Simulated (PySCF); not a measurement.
# B2H7NOSi: core binding energies at several levels of theory, part 2 of 4

PySCF 2.14.0. Atoms count from 0. The steps go on from the part before.

## Step 5: Core holes by ΔSCF: PBE0, X2C

The job: settings as JSON, then the geometry in Å.

```
{"job": {"kind": "xps", "xc": "PBE0"}, "charge": 0, "multiplicity": 1}
B     -2.740213    -0.122483    -0.044171
N     -1.414827    -0.442420    -0.401041
B     -0.223508     0.136456     0.143239
O      0.978437    -0.295879    -0.319260
Si     2.555593     0.127087     0.053809
H     -3.657726    -0.690024    -0.591116
H     -2.933315     0.715469     0.804457
H     -1.267942    -1.148086    -1.118540
H     -0.307106     0.990060     0.998157
H      3.329978    -1.130012     0.244125
H      3.126552     0.900979    -1.084570
H      2.589570     0.949239     1.298838
```

Method: delta-SCF UKS PBE0, pcX-2 on the ionised atom, pcseg-1 elsewhere, spin-free X2C.

The log of the run:

```text
ground state, core basis on atom 0 (B), 140 functions
  cycle   1  E = -473.69877698  |g| = 6.28e-01
  cycle   2  E = -473.57324715  |g| = 1.02e+00
  cycle   3  E = -473.77531815  |g| = 8.59e-02
  cycle   4  E = -473.77677793  |g| = 3.85e-02
  cycle   5  E = -473.77707694  |g| = 1.26e-02
  cycle   6  E = -473.77711481  |g| = 1.44e-03
  cycle   7  E = -473.77711733  |g| = 3.36e-04
  E(ground) = -473.77748020 Eh
hole in B 1s of atom 0
  cycle   1  E = -466.18265323  |g| = 1.16e+00
  cycle   2  E = -464.45880205  |g| = 1.66e+00
  cycle   3  E = -466.43199614  |g| = 4.78e-01
  cycle   4  E = -466.56821274  |g| = 2.13e-01
  cycle   5  E = -466.58533310  |g| = 1.25e-01
  cycle   6  E = -466.59186429  |g| = 1.91e-02
  cycle   7  E = -466.59211039  |g| = 1.57e-02
  cycle   8  E = -466.59226870  |g| = 5.86e-03
  cycle   9  E = -466.59237183  |g| = 3.95e-03
  cycle  10  E = -466.59246570  |g| = 1.79e-03
  cycle  11  E = -466.59248206  |g| = 4.36e-04
  E(ion) = -466.59284737 Eh   <S^2> = 0.8142   hole on atom = 1.000   binding energy = 195.504 eV
ground state, core basis on atom 1 (N), 140 functions
  cycle   1  E = -473.79319884  |g| = 7.28e-02
  cycle   2  E = -473.79314875  |g| = 2.32e-02
  cycle   3  E = -473.79310041  |g| = 2.80e-02
  cycle   4  E = -473.79325787  |g| = 1.52e-03
  cycle   5  E = -473.79325858  |g| = 3.76e-04
  E(ground) = -473.79369932 Eh
hole in N 1s of atom 1
  cycle   1  E = -458.22990358  |g| = 1.87e+00
  cycle   2  E = -457.91730183  |g| = 1.86e+00
  cycle   3  E = -458.89686202  |g| = 3.00e-01
  cycle   4  E = -458.91235608  |g| = 2.02e-01
  cycle   5  E = -458.92753536  |g| = 2.72e-02
  cycle   6  E = -458.92780484  |g| = 2.88e-03
  cycle   7  E = -458.92781094  |g| = 1.19e-03
  cycle   8  E = -458.92781153  |g| = 4.03e-04
  E(ion) = -458.92823064 Eh   <S^2> = 0.7603   hole on atom = 1.000   binding energy = 404.510 eV
ground state, core basis on atom 2 (B), 140 functions
  cycle   1  E = -473.78044112  |g| = 5.18e-02
  cycle   2  E = -473.78032196  |g| = 3.64e-02
  cycle   3  E = -473.78052460  |g| = 1.89e-02
  cycle   4  E = -473.78059904  |g| = 2.44e-03
  cycle   5  E = -473.78060119  |g| = 3.75e-04
  E(ground) = -473.78081475 Eh
hole in B 1s of atom 2
  cycle   1  E = -466.14957879  |g| = 1.17e+00
  cycle   2  E = -464.95731600  |g| = 1.68e+00
  cycle   3  E = -466.47722372  |g| = 3.43e-01
  cycle   4  E = -466.54393407  |g| = 1.56e-01
  cycle   5  E = -466.54896818  |g| = 1.15e-01
  cycle   6  E = -466.55454493  |g| = 1.61e-02
  cycle   7  E = -466.55465044  |g| = 6.95e-03
  cycle   8  E = -466.55467907  |g| = 2.49e-03
  cycle   9  E = -466.55468920  |g| = 1.02e-03
  cycle  10  E = -466.55469255  |g| = 2.87e-04
  E(ion) = -466.55492249 Eh   <S^2> = 0.7708   hole on atom = 1.000   binding energy = 196.627 eV
ground state, core basis on atom 3 (O), 140 functions
  cycle   1  E = -473.81462876  |g| = 9.26e-02
  cycle   2  E = -473.81438743  |g| = 4.95e-02
  cycle   3  E = -473.81443186  |g| = 4.81e-02
  cycle   4  E = -473.81482666  |g| = 2.17e-03
  cycle   5  E = -473.81482769  |g| = 4.27e-04
  E(ground) = -473.81455697 Eh
hole in O 1s of atom 3
  cycle   1  E = -453.22641253  |g| = 2.24e+00
  cycle   2  E = -453.01529004  |g| = 2.04e+00
  cycle   3  E = -454.02539720  |g| = 3.06e-01
  cycle   4  E = -454.04246140  |g| = 1.76e-01
  cycle   5  E = -454.05611064  |g| = 2.75e-02
  cycle   6  E = -454.05639340  |g| = 3.63e-03
  cycle   7  E = -454.05640078  |g| = 1.28e-03
  cycle   8  E = -454.05640229  |g| = 3.79e-04
  E(ion) = -454.05604080 Eh   <S^2> = 0.7577   hole on atom = 1.000   binding energy = 537.657 eV
ground state, core basis on atom 4 (Si), 151 functions
  cycle   1  E = -473.85429166  |g| = 2.20e-01
  cycle   2  E = -473.85309061  |g| = 1.11e-01
  cycle   3  E = -473.85325590  |g| = 1.04e-01
  cycle   4  E = -473.85522913  |g| = 7.81e-03
  cycle   5  E = -473.85523817  |g| = 1.27e-03
  cycle   6  E = -473.85523925  |g| = 2.95e-04
  E(ground) = -473.85535017 Eh
hole in Si 1s of atom 4
  cycle   1  E = -404.96682070  |g| = 4.38e+00
  cycle   2  E = -403.83220080  |g| = 2.22e+00
  cycle   3  E = -402.40840978  |g| = 1.74e+00
  cycle   4  E = -405.94476331  |g| = 4.15e-01
  cycle   5  E = -405.99977453  |g| = 2.80e-01
  cycle   6  E = -406.02889587  |g| = 8.03e-02
  cycle   7  E = -406.03167485  |g| = 1.90e-02
  cycle   8  E = -406.03180422  |g| = 6.93e-03
  cycle   9  E = -406.03182397  |g| = 1.02e-03
  cycle  10  E = -406.03182550  |g| = 3.30e-04
  E(ion) = -406.03193322 Eh   <S^2> = 0.7518   hole on atom = 1.000   binding energy = 1845.569 eV
hole in Si 2p of atom 4
  cycle   1  E = -469.57902934  |g| = 1.22e+00
  cycle   2  E = -469.36313347  |g| = 1.05e+00
  cycle   3  E = -469.85040684  |g| = 2.45e-01
  cycle   4  E = -469.89344143  |g| = 6.07e-02
  cycle   5  E = -469.89452088  |g| = 4.70e-02
  cycle   6  E = -469.89543815  |g| = 1.15e-02
  cycle   7  E = -469.89549082  |g| = 3.72e-03
  cycle   8  E = -469.89549629  |g| = 1.69e-03
  cycle   9  E = -469.89549754  |g| = 4.35e-04
  E(ion) = -469.89558700 Eh   <S^2> = 0.7523   hole on atom = 1.002   binding energy = 107.751 eV
  2p3/2 = 107.503 eV   2p1/2 = 108.121 eV
```

It took 38 s on 1 thread of Arm Neoverse V1, shared host; peak memory 0.63 GiB.

Binding energies by hole, beside the orbital energy of the ground state; the difference holds orbital relaxation and, for a density functional, its self-interaction error:

```
       hole  stands for                environment  ΔSCF (eV; 2p as the shell's mean)  −ε (eV)   ⟨S²⟩
  B1s on B0          B0     boron bonded to N, 2 H                             195.50    184.6  0.814
  N1s on N1          N1  nitrogen bonded to 2 B, H                             404.51    391.6  0.760
  B1s on B2          B2    boron bonded to N, O, H                             196.63    185.6  0.771
  O1s on O3          O3     oxygen bonded to B, Si                             537.66    523.4  0.758
Si1s on Si4         Si4   silicon bonded to O, 3 H                            1845.57   1807.5  0.752
Si2p on Si4         Si4   silicon bonded to O, 3 H                             107.71    100.3  0.752
```

With the spin-orbit splitting: Si4 2p3/2 107.50, 2p1/2 108.12 eV. The table gives each 2p level as the mean over the whole 2p shell (two parts 2p3/2, one part 2p1/2), which differs a little from the single hole in the log.

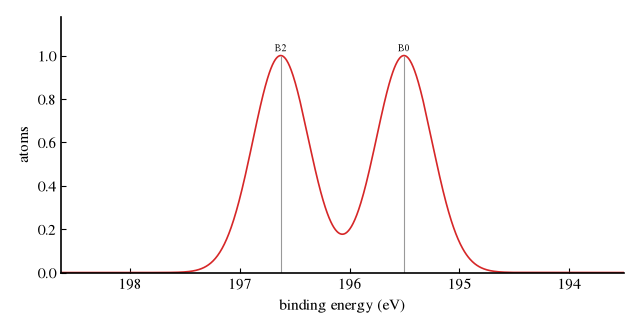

The B1s photoelectron lines, weighted by the number of atoms. Lines are broadened to a width of 0.60 eV (Gaussian).

## Step 6: Core-electron binding energies: PBE, X2C

Settings changed since step 5:

```diff
@@ -1,2 +1,2 @@
-{"job": {"kind": "xps", "xc": "PBE0"}, "charge": 0, "multiplicity": 1}
+{"job": {"kind": "xps", "xc": "PBE"}, "charge": 0, "multiplicity": 1}
 B     -2.740213    -0.122483    -0.044171
```

Level: delta-SCF UKS PBE, pcX-2 on the ionised atom, pcseg-1 elsewhere, spin-free X2C.

The log of the run:

```text
ground state, core basis on atom 0 (B), 140 functions
  cycle   1  E = -473.61512647  |g| = 7.45e-01
  cycle   2  E = -473.12200122  |g| = 1.71e+00
  cycle   3  E = -473.71857883  |g| = 2.02e-01
  cycle   4  E = -473.72788965  |g| = 8.83e-02
  cycle   5  E = -473.72931641  |g| = 4.06e-02
  cycle   6  E = -473.72971088  |g| = 7.38e-03
  cycle   7  E = -473.72972527  |g| = 1.71e-03
  cycle   8  E = -473.72972707  |g| = 3.57e-04
  E(ground) = -473.73015061 Eh
hole in B 1s of atom 0
  cycle   1  E = -466.14659194  |g| = 1.17e+00
  cycle   2  E = -463.93727868  |g| = 1.95e+00
  cycle   3  E = -466.37552962  |g| = 5.30e-01
  cycle   4  E = -466.49629211  |g| = 4.01e-01
  cycle   5  E = -466.54985697  |g| = 1.73e-01
  cycle   6  E = -466.56230022  |g| = 4.20e-02
  cycle   7  E = -466.56330022  |g| = 2.53e-02
  cycle   8  E = -466.56358204  |g| = 6.51e-03
  cycle   9  E = -466.56362363  |g| = 2.91e-03
  cycle  10  E = -466.56363505  |g| = 1.48e-03
  cycle  11  E = -466.56364048  |g| = 3.30e-04
  E(ion) = -466.56406029 Eh   <S^2> = 0.8130   hole on atom = 1.000   binding energy = 194.999 eV
ground state, core basis on atom 1 (N), 140 functions
  cycle   1  E = -473.74500778  |g| = 9.15e-02
  cycle   2  E = -473.74471767  |g| = 4.33e-02
  cycle   3  E = -473.74434422  |g| = 6.11e-02
  cycle   4  E = -473.74511474  |g| = 6.10e-03
  cycle   5  E = -473.74512399  |g| = 1.29e-03
  cycle   6  E = -473.74512394  |g| = 2.95e-04
  E(ground) = -473.74564648 Eh
hole in N 1s of atom 1
  cycle   1  E = -458.19053355  |g| = 1.88e+00
  cycle   2  E = -456.83721558  |g| = 2.46e+00
  cycle   3  E = -458.77592518  |g| = 5.19e-01
  cycle   4  E = -458.74394787  |g| = 6.06e-01
  cycle   5  E = -458.88497419  |g| = 1.07e-01
  cycle   6  E = -458.88963166  |g| = 1.29e-02
  cycle   7  E = -458.88971774  |g| = 4.96e-03
  cycle   8  E = -458.88973084  |g| = 9.64e-04
  cycle   9  E = -458.88973201  |g| = 4.20e-04
  E(ion) = -458.89023014 Eh   <S^2> = 0.7585   hole on atom = 1.000   binding energy = 404.236 eV
ground state, core basis on atom 2 (B), 140 functions
  cycle   1  E = -473.73268776  |g| = 6.23e-02
  cycle   2  E = -473.73224598  |g| = 5.40e-02
  cycle   3  E = -473.73258319  |g| = 3.62e-02
  cycle   4  E = -473.73286096  |g| = 6.23e-03
  cycle   5  E = -473.73287389  |g| = 8.65e-04
  cycle   6  E = -473.73287268  |g| = 3.97e-04
  E(ground) = -473.73312790 Eh
hole in B 1s of atom 2
  cycle   1  E = -466.11374044  |g| = 1.18e+00
  cycle   2  E = -463.86937847  |g| = 2.07e+00
  cycle   3  E = -466.38572554  |g| = 4.57e-01
  cycle   4  E = -466.47647351  |g| = 3.31e-01
  cycle   5  E = -466.50653954  |g| = 2.08e-01
  cycle   6  E = -466.52298204  |g| = 9.30e-02
  cycle   7  E = -466.52641119  |g| = 1.68e-02
  cycle   8  E = -466.52654610  |g| = 2.83e-03
  cycle   9  E = -466.52655306  |g| = 7.97e-04
  cycle  10  E = -466.52655410  |g| = 2.62e-04
  E(ion) = -466.52682865 Eh   <S^2> = 0.7702   hole on atom = 1.000   binding energy = 196.093 eV
ground state, core basis on atom 3 (O), 140 functions
  cycle   1  E = -473.76581486  |g| = 1.17e-01
  cycle   2  E = -473.76445359  |g| = 9.63e-02
  cycle   3  E = -473.76466200  |g| = 9.24e-02
  cycle   4  E = -473.76616556  |g| = 6.62e-03
  cycle   5  E = -473.76617959  |g| = 1.63e-03
  cycle   6  E = -473.76617980  |g| = 5.27e-04
  cycle   7  E = -473.76617941  |g| = 1.46e-04
  E(ground) = -473.76582792 Eh
hole in O 1s of atom 3
  cycle   1  E = -453.18348761  |g| = 2.26e+00
  cycle   2  E = -452.31812583  |g| = 2.49e+00
  cycle   3  E = -453.90421918  |g| = 5.18e-01
  cycle   4  E = -453.89582552  |g| = 4.94e-01
  cycle   5  E = -454.01332787  |g| = 8.29e-02
  cycle   6  E = -454.01612888  |g| = 1.63e-02
  cycle   7  E = -454.01628176  |g| = 5.53e-03
  cycle   8  E = -454.01629820  |g| = 1.10e-03
  cycle   9  E = -454.01629970  |g| = 2.04e-04
  E(ion) = -454.01580123 Eh   <S^2> = 0.7562   hole on atom = 1.000   binding energy = 537.426 eV
ground state, core basis on atom 4 (Si), 151 functions
  cycle   1  E = -473.80669789  |g| = 2.78e-01
  cycle   2  E = -473.80308696  |g| = 1.65e-01
  cycle   3  E = -473.79965216  |g| = 2.08e-01
  cycle   4  E = -473.80779543  |g| = 2.04e-02
  cycle   5  E = -473.80786844  |g| = 3.85e-03
  cycle   6  E = -473.80787251  |g| = 1.55e-03
  cycle   7  E = -473.80787315  |g| = 2.60e-04
  E(ground) = -473.80799588 Eh
hole in Si 1s of atom 4
  cycle   1  E = -404.95199321  |g| = 4.41e+00
  cycle   2  E = -402.93066399  |g| = 2.71e+00
  cycle   3  E = -395.06166681  |g| = 3.27e+00
  cycle   4  E = -405.80933970  |g| = 6.29e-01
  cycle   5  E = -405.88026762  |g| = 6.04e-01
  cycle   6  E = -406.00979846  |g| = 1.78e-01
  cycle   7  E = -406.02587750  |g| = 5.02e-02
  cycle   8  E = -406.02679647  |g| = 2.82e-02
  cycle   9  E = -406.02713657  |g| = 6.48e-03
  cycle  10  E = -406.02715744  |g| = 1.44e-03
  cycle  11  E = -406.02715935  |g| = 4.17e-04
  E(ion) = -406.02727784 Eh   <S^2> = 0.7514   hole on atom = 1.000   binding energy = 1844.407 eV
hole in Si 2p of atom 4
  cycle   1  E = -469.53957645  |g| = 1.23e+00
  cycle   2  E = -467.59195567  |g| = 1.67e+00
  cycle   3  E = -469.32724142  |g| = 8.61e-01
  cycle   4  E = -469.80300279  |g| = 3.11e-01
  cycle   5  E = -469.83401524  |g| = 2.52e-01
  cycle   6  E = -469.85889691  |g| = 3.65e-02
  cycle   7  E = -469.85970408  |g| = 1.46e-02
  cycle   8  E = -469.85981768  |g| = 3.82e-03
  cycle   9  E = -469.85982560  |g| = 7.59e-04
  cycle  10  E = -469.85982605  |g| = 3.13e-04
  E(ion) = -469.85992040 Eh   <S^2> = 0.7515   hole on atom = 1.002   binding energy = 107.433 eV
  2p3/2 = 107.172 eV   2p1/2 = 107.798 eV
```

Wall time 21 s (1 thread of Arm Neoverse V1, shared host); peak memory 0.55 GiB.

Binding energies by hole, beside the orbital energy of the ground state; the difference holds orbital relaxation and, for a density functional, its self-interaction error:

```
       hole  stands for                environment  ΔSCF (eV; 2p as the shell's mean)  −ε (eV)   ⟨S²⟩
  B1s on B0          B0     boron bonded to N, 2 H                             195.00    177.0  0.813
  N1s on N1          N1  nitrogen bonded to 2 B, H                             404.24    380.8  0.758
  B1s on B2          B2    boron bonded to N, O, H                             196.09    178.0  0.770
  O1s on O3          O3     oxygen bonded to B, Si                             537.43    511.1  0.756
Si1s on Si4         Si4   silicon bonded to O, 3 H                            1844.41   1784.4  0.751
Si2p on Si4         Si4   silicon bonded to O, 3 H                             107.38     94.9  0.752
```

With the spin-orbit splitting: Si4 2p3/2 107.17, 2p1/2 107.80 eV. The table gives each 2p level as the mean over the whole 2p shell (two parts 2p3/2, one part 2p1/2), which differs a little from the single hole in the log.

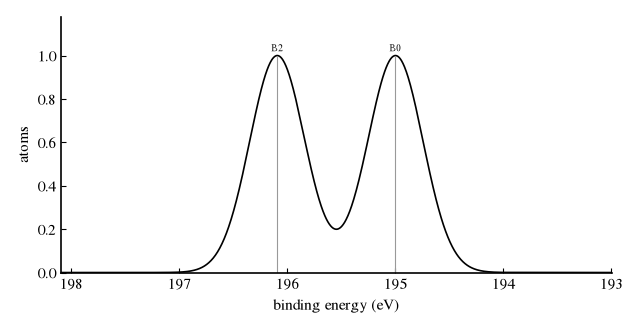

The B1s photoelectron lines, weighted by the number of atoms. Lines are broadened to a width of 0.60 eV (Gaussian).

## Step 7: Core holes by ΔSCF: HF, X2C

Settings changed since step 6:

```diff
@@ -1,2 +1,2 @@
-{"job": {"kind": "xps", "xc": "PBE"}, "charge": 0, "multiplicity": 1}
+{"job": {"kind": "xps", "xc": "HF"}, "charge": 0, "multiplicity": 1}
 B     -2.740213    -0.122483    -0.044171
```

With the program's defaults for keys left out, this is: delta-SCF UKS HF, pcX-2 on the ionised atom, pcseg-1 elsewhere, spin-free X2C.

The log of the run:

```text
ground state, core basis on atom 0 (B), 140 functions
  cycle   1  E = -472.34647734  |g| = 5.49e-01
  cycle   2  E = -472.41672850  |g| = 2.95e-01
  cycle   3  E = -472.43358962  |g| = 7.49e-02
  cycle   4  E = -472.43518689  |g| = 8.51e-03
  cycle   5  E = -472.43521425  |g| = 3.00e-03
  cycle   6  E = -472.43521660  |g| = 7.47e-04
  cycle   7  E = -472.43521681  |g| = 1.22e-04
  E(ground) = -472.43521681 Eh
hole in B 1s of atom 0
  cycle   1  E = -464.83381774  |g| = 1.14e+00
  cycle   2  E = -465.13077636  |g| = 4.69e-01
  cycle   3  E = -465.21788651  |g| = 1.42e-01
  cycle   4  E = -465.22660442  |g| = 3.80e-02
  cycle   5  E = -465.22758733  |g| = 1.57e-02
  cycle   6  E = -465.22824015  |g| = 1.26e-02
  cycle   7  E = -465.22906492  |g| = 1.07e-02
  cycle   8  E = -465.22978413  |g| = 1.00e-02
  cycle   9  E = -465.23054981  |g| = 9.25e-03
  cycle  10  E = -465.23224096  |g| = 7.75e-03
  cycle  11  E = -465.23242584  |g| = 3.99e-03
  cycle  12  E = -465.23254437  |g| = 1.95e-03
  cycle  13  E = -465.23254454  |g| = 8.84e-04
  cycle  14  E = -465.23254399  |g| = 1.17e-03
  cycle  15  E = -465.23255169  |g| = 9.49e-05
  E(ion) = -465.23255169 Eh   <S^2> = 1.0721   hole on atom = 1.000   binding energy = 195.995 eV
ground state, core basis on atom 1 (N), 140 functions
  cycle   1  E = -472.45299382  |g| = 2.91e-02
  cycle   2  E = -472.45305668  |g| = 4.12e-03
  cycle   3  E = -472.45305992  |g| = 2.44e-03
  cycle   4  E = -472.45306105  |g| = 3.09e-04
  E(ground) = -472.45306105 Eh
hole in N 1s of atom 1
  cycle   1  E = -456.89485532  |g| = 1.85e+00
  cycle   2  E = -457.32694926  |g| = 9.96e-01
  cycle   3  E = -457.58512406  |g| = 1.06e-01
  cycle   4  E = -457.58900156  |g| = 2.61e-02
  cycle   5  E = -457.58944535  |g| = 1.55e-02
  cycle   6  E = -457.58971662  |g| = 6.05e-03
  cycle   7  E = -457.58977639  |g| = 1.75e-03
  cycle   8  E = -457.58978117  |g| = 4.88e-04
  E(ion) = -457.58978117 Eh   <S^2> = 0.7741   hole on atom = 1.000   binding energy = 404.450 eV
ground state, core basis on atom 2 (B), 140 functions
  cycle   1  E = -472.43913726  |g| = 3.10e-02
  cycle   2  E = -472.43927202  |g| = 1.01e-02
  cycle   3  E = -472.43929097  |g| = 3.72e-03
  cycle   4  E = -472.43929402  |g| = 4.05e-04
  E(ground) = -472.43929402 Eh
hole in B 1s of atom 2
  cycle   1  E = -464.80041541  |g| = 1.15e+00
  cycle   2  E = -465.09167010  |g| = 4.77e-01
  cycle   3  E = -465.17917903  |g| = 1.31e-01
  cycle   4  E = -465.18596258  |g| = 3.23e-02
  cycle   5  E = -465.18657725  |g| = 1.31e-02
  cycle   6  E = -465.18685454  |g| = 8.05e-03
  cycle   7  E = -465.18701829  |g| = 4.94e-03
  cycle   8  E = -465.18708426  |g| = 2.62e-03
  cycle   9  E = -465.18711465  |g| = 1.52e-03
  cycle  10  E = -465.18712679  |g| = 7.84e-04
  cycle  11  E = -465.18713033  |g| = 4.34e-04
  E(ion) = -465.18713033 Eh   <S^2> = 0.7855   hole on atom = 1.000   binding energy = 197.341 eV
ground state, core basis on atom 3 (O), 140 functions
  cycle   1  E = -472.47670505  |g| = 3.85e-02
  cycle   2  E = -472.47685163  |g| = 8.94e-03
  cycle   3  E = -472.47686262  |g| = 5.35e-03
  cycle   4  E = -472.47686717  |g| = 4.26e-04
  E(ground) = -472.47686717 Eh
hole in O 1s of atom 3
  cycle   1  E = -451.90071166  |g| = 2.21e+00
  cycle   2  E = -452.44091531  |g| = 1.15e+00
  cycle   3  E = -452.71820282  |g| = 9.89e-02
  cycle   4  E = -452.72098176  |g| = 2.17e-02
  cycle   5  E = -452.72128723  |g| = 1.23e-02
  cycle   6  E = -452.72141297  |g| = 4.14e-03
  cycle   7  E = -452.72143082  |g| = 9.19e-04
  cycle   8  E = -452.72143171  |g| = 2.78e-04
  E(ion) = -452.72143171 Eh   <S^2> = 0.7669   hole on atom = 1.000   binding energy = 537.573 eV
ground state, core basis on atom 4 (Si), 151 functions
  cycle   1  E = -472.51554236  |g| = 8.56e-02
  cycle   2  E = -472.51595097  |g| = 3.26e-02
  cycle   3  E = -472.51611003  |g| = 1.15e-02
  cycle   4  E = -472.51613487  |g| = 8.80e-04
  cycle   5  E = -472.51613523  |g| = 3.00e-04
  E(ground) = -472.51613523 Eh
hole in Si 1s of atom 4
  cycle   1  E = -403.54203915  |g| = 4.31e+00
  cycle   2  E = -404.48908344  |g| = 9.87e-01
  cycle   3  E = -404.57441572  |g| = 8.95e-02
  cycle   4  E = -404.57623856  |g| = 3.69e-02
  cycle   5  E = -404.57675788  |g| = 7.31e-03
  cycle   6  E = -404.57680297  |g| = 3.03e-03
  cycle   7  E = -404.57681793  |g| = 1.61e-03
  cycle   8  E = -404.57682401  |g| = 7.70e-04
  cycle   9  E = -404.57682532  |g| = 3.41e-04
  E(ion) = -404.57682532 Eh   <S^2> = 0.7543   hole on atom = 1.000   binding energy = 1848.723 eV
hole in Si 2p of atom 4
  cycle   1  E = -468.25725066  |g| = 1.20e+00
  cycle   2  E = -468.54106943  |g| = 3.74e-01
  cycle   3  E = -468.56301848  |g| = 3.76e-02
  cycle   4  E = -468.56354690  |g| = 2.02e-02
  cycle   5  E = -468.56374739  |g| = 6.48e-03
  cycle   6  E = -468.56380247  |g| = 3.33e-03
  cycle   7  E = -468.56382434  |g| = 1.49e-03
  cycle   8  E = -468.56382894  |g| = 6.40e-04
  cycle   9  E = -468.56382962  |g| = 2.65e-04
  E(ion) = -468.56382962 Eh   <S^2> = 0.7572   hole on atom = 1.002   binding energy = 107.548 eV
  2p3/2 = 107.338 eV   2p1/2 = 107.933 eV
```

Run time: 23 s. Hardware: 1 thread of Arm Neoverse V1, shared host; peak memory 0.55 GiB.

The holes in one table. −ε is the ground-state orbital energy:

| hole | stands for | environment | ΔSCF (eV; 2p as the shell's mean) | −ε (eV) | ⟨S²⟩ |
| --- | --- | --- | --- | --- | --- |
| B1s on B0 | B0 | boron bonded to N, 2 H | 195.99 (doubtful) | 206.8 | 1.072 |
| N1s on N1 | N1 | nitrogen bonded to 2 B, H | 404.45 | 423.4 | 0.774 |
| B1s on B2 | B2 | boron bonded to N, O, H | 197.34 | 207.9 | 0.785 |
| O1s on O3 | O3 | oxygen bonded to B, Si | 537.57 | 559.9 | 0.767 |
| Si1s on Si4 | Si4 | silicon bonded to O, 3 H | 1848.72 | 1876.9 | 0.754 |
| Si2p on Si4 | Si4 | silicon bonded to O, 3 H | 107.54 | 115.9 | 0.757 |

Doubtful: the ion did not converge, its hole moved, or its ⟨S²⟩ is well above 0.75.

With the spin-orbit splitting: Si4 2p3/2 107.34, 2p1/2 107.93 eV. The table gives each 2p level as the mean over the whole 2p shell (two parts 2p3/2, one part 2p1/2), which differs a little from the single hole in the log.

(Continued in part 3 of 4.)
